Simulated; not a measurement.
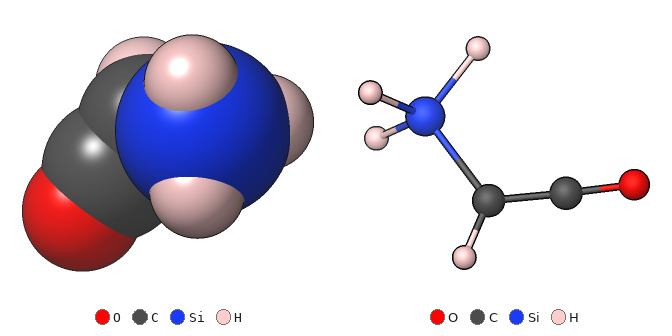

Both panels show the same species.

The computed structure is the end point of a PBE0-D4/def2-TZVP optimisation. No frequency run is at hand to confirm it as a minimum.

What does the picture show?

It has 8 atoms: 2 carbon, 4 hydrogen, 1 oxygen and 1 silicon (C2H4OSi). This geometry has Cs symmetry. Coordination: 1 C linear; 1 C trigonal planar; 1 Si tetrahedral.

The parts below concern this one geometry. Atoms keep their numbers from picture to picture.

### Shape

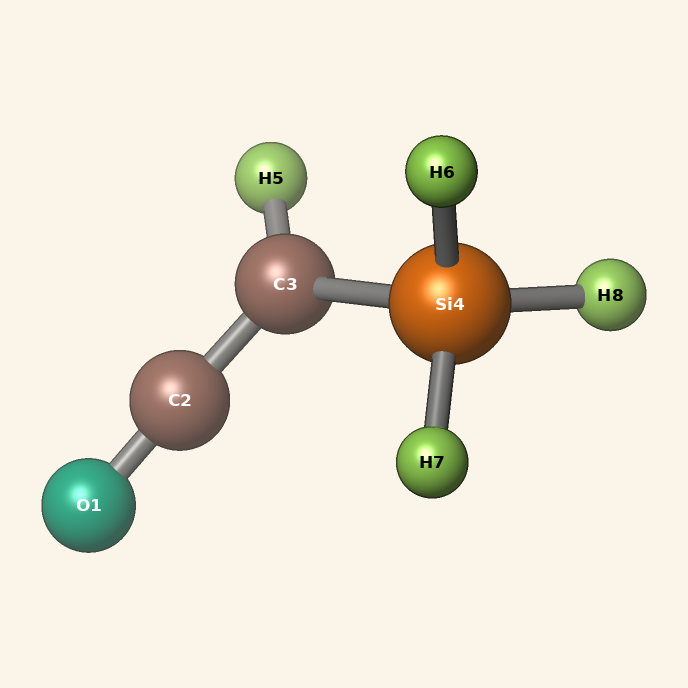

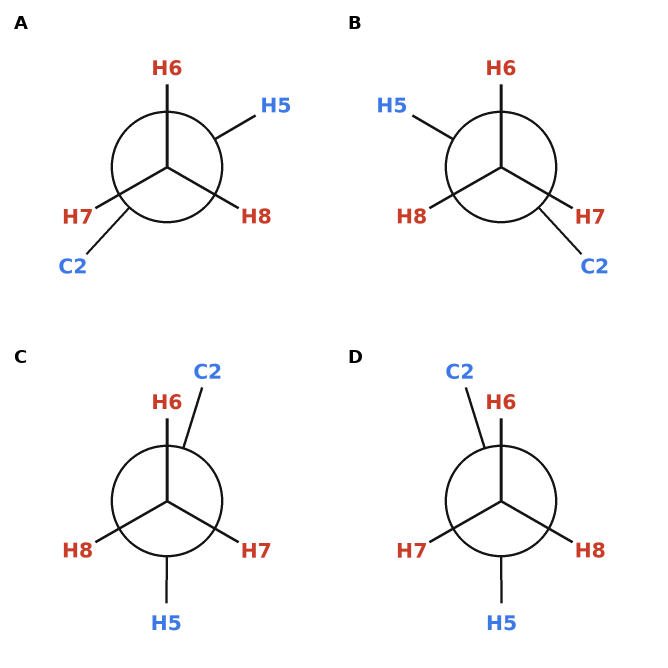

Depth is shown by fading: the farther an atom, the more it takes the colour of the background. Bonds that would overlap in a projection are set slightly apart. No frequency run is at hand to confirm it as a minimum.

Which Newman projection shows the view along Si4–C3, with Si4 in front?

Answer. A. The torsion angle H6–Si4–C3–C2 is −120°, anticlinal.

### Charges

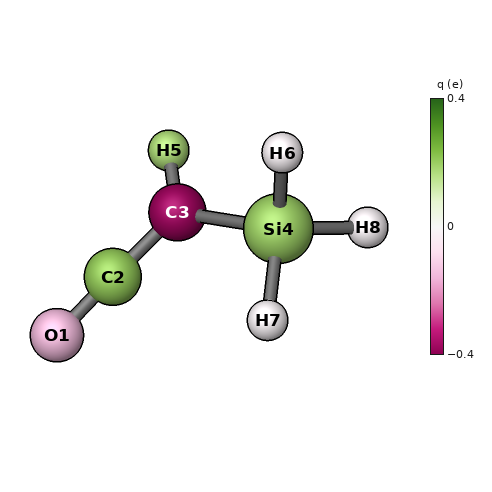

Atoms are coloured by their Mulliken charges. No frequency run is at hand to confirm it as a minimum. Properties computed with RKS PBE0-D4/def2-TZVP.

Which atom carries the highest charge (most positive or least negative)?

Answer. C2 (0.21 e).

And the lowest?

Answer. C3 (−0.38 e).

List the Mulliken charges.

```json
{"atom": "O1", "value (e)": "−0.15"}
{"atom": "C2", "value (e)": "0.21"}
{"atom": "C3", "value (e)": "−0.38"}
{"atom": "Si4", "value (e)": "0.20"}
{"atom": "H5", "value (e)": "0.17"}
{"atom": "H6", "value (e)": "−0.02"}
{"atom": "H7", "value (e)": "−0.01"}
{"atom": "H8", "value (e)": "−0.02"}
```

### Dipole moment

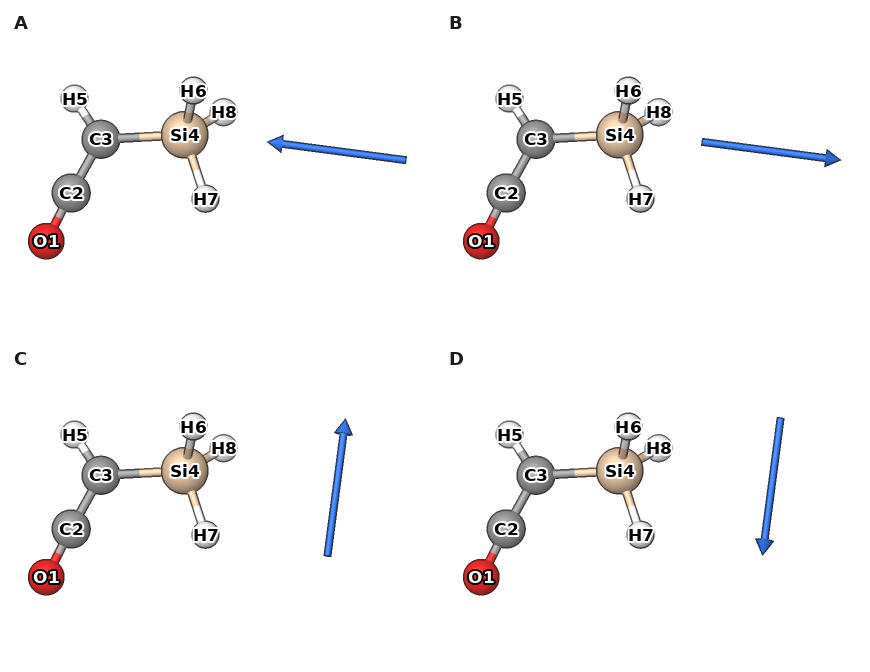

The same molecule four times, each with an arrow. No frequency run is at hand to confirm it as a minimum. Method: RKS PBE0-D4/def2-TZVP.

Which arrow points along the dipole moment, from the negative to the positive end?

Answer. C. The dipole moment is 1.32 D; it points from the side of O1 to the side of H6, H8 (the outermost atoms at the two ends).

### Electronic properties

No frequency run is at hand to confirm it as a minimum. Properties computed with RKS PBE0-D4/def2-TZVPP.

What does the calculation give?

- HOMO energy (Kohn–Sham orbital): −7.26 eV
- LUMO energy (Kohn–Sham orbital): −0.93 eV
- HOMO–LUMO gap: 6.34 eV
- dispersion correction: −11.5 kJ/mol

Mulliken values depend strongly on the basis set and can even reverse the polarity of a bond.

Wall time of the runs with 8 atoms in the input: PBE0-D4/def2-TZVPP, 4.3 s; PBE0-D4/def2-TZVP, 45 s. They ran on 2 threads of Arm Neoverse N1. Launch command: `dft run in.yaml --threads 2 --pin off --events-out ev --progress --plain --max-ram 4352MiB`. This isn't a like-for-like benchmark. The hosts were shared, so the times are rough. The program was a development build.
